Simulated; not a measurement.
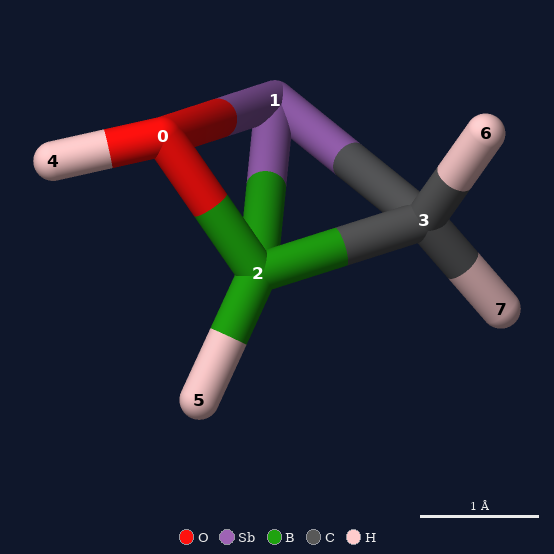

The picture shows the input geometry. Atoms are numbered from 0, in the order of the input.

Input file:

```yaml
crystal:
  periodic: [false, false, false]
  atoms:
    - {symbol: O, position_ang: [-0.094483, 1.131450, -0.863115]}
    - {symbol: Sb, position_ang: [-1.773386, -0.459920, -0.384646]}
    - {symbol: B, position_ang: [0.291509, 0.434914, 0.348796]}
    - {symbol: C, position_ang: [0.312279, -1.069839, 0.072583]}
    - {symbol: H, position_ang: [-0.310824, 2.054758, -0.694543]}
    - {symbol: H, position_ang: [0.499218, 1.054810, 1.345383]}
    - {symbol: H, position_ang: [0.768197, -1.484637, -0.821335]}
    - {symbol: H, position_ang: [0.399590, -1.718637, 0.941077]}
basis:
  gaussian: {orbitals: def2-SVP}
hamiltonian: {xc: {name: r2SCAN}}
md: {timestep: 0.5 fs, n_steps: 50, ensemble: nvt_langevin, temperature: 500, initial_velocities: maxwell_boltzmann, friction: 0.01, seed: 376}
```

It was started with:

```sh
dft run in.yaml --threads 2 --pin off --events-out ev --progress --plain --max-ram 4352MiB
```

Result (its end):

```
mean field -10359.72815050 eV, -380.7129874547 hartree, gradient 8.9e-6 eV, S^2 0.000000; 1 other end points of the search recorded, 0 dependent functions left out
the calculation of the forces begins
reference -10359.72815929 eV, -380.7129877781 hartree; 23, 23 occupied and 65, 65 virtual orbitals, 1003 factors
md step    50: t =    25.00 fs  T =   266.0 K  F+E_penalty+E_count = -10359.72815050 eV  E_kin = 0.275052 eV  (31 SCF iters)
Total energy: -10359.72815929 eV, -380.7129877781 hartree
Atom 0 at    -0.060832     1.079836    -0.969269 Å, force    -0.659611    -0.707996     0.749149 eV/Å
Atom 1 at    -1.787084    -0.443436    -0.400969 Å, force     1.299034    -0.358656    -0.316892 eV/Å
Atom 2 at     0.157282     0.437013     0.449685 Å, force    -0.080922     1.808619    -1.326994 eV/Å
Atom 3 at     0.618901    -0.934735     0.152482 Å, force    -0.192357    -2.064927    -0.334792 eV/Å
Atom 4 at    -0.506786     1.937984    -0.935064 Å, force     0.192892     0.254481     0.226954 eV/Å
Atom 5 at     0.130844     1.209168     1.336429 Å, force     0.149227     0.244095     0.701420 eV/Å
Atom 6 at     1.154270    -1.194675    -0.796193 Å, force    -0.627076     0.269910     0.458802 eV/Å
Atom 7 at     0.716242    -1.756558     0.897095 Å, force    -0.081187     0.554474    -0.157647 eV/Å
Dipole moment:    -0.205144     0.122123    -0.005736 e Å
```

The run converged.

Time and hardware: the run behind this (8 atoms in its input) took 2.3 min of wall time on 2 threads of Arm Neoverse V1. The host was shared, and the program was a development build.
